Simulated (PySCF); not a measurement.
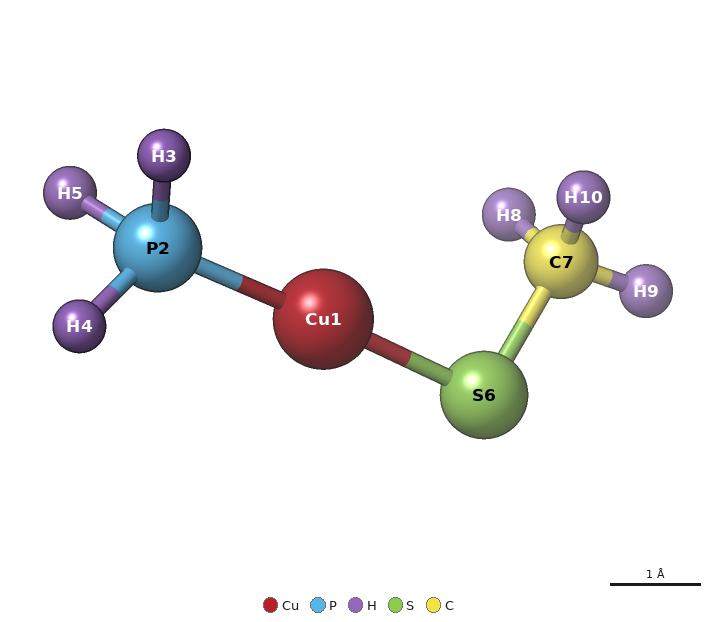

Orthographic view. Distant atoms are faded towards the background colour. The species is neutral and a spin singlet. The computed structure is the end point of a PBE0-D3(BJ)/def2-SVP optimisation. No frequency run is at hand to confirm it as a minimum.

Give the geometry as a Z-matrix, atoms in numerical order, with these reference atoms: 2 to 1; 3 to 2, 1; 4 to 2, 3, 1; 5 to 2, 4, 3; 6 to 1, 4, 2; 7 to 6, 1, 4; 8 to 7, 6, 1; 9 to 7, 8, 6; 10 to 7, 9, 8.

```
Cu 
P    1   2.195
H    2   1.420   1   119.8
H    2   1.419   3    97.7   1   130.3
H    2   1.420   4    97.7   3   -98.7
S    1   2.152   4   155.0   2  -179.5
C    6   1.829   1   102.1   4  -175.0
H    7   1.100   6   112.4   1   -61.7
H    7   1.100   8   107.6   6   118.5
H    7   1.100   9   107.7   8  -117.0
```

The PBE0-D3(BJ)/def2-SVP geometry optimisation behind this (10 atoms in its input) took 40 s (wall time) on one thread of Arm Neoverse V1, with a peak memory of 0.47 GiB. The host was shared with other jobs, which can slow a run.
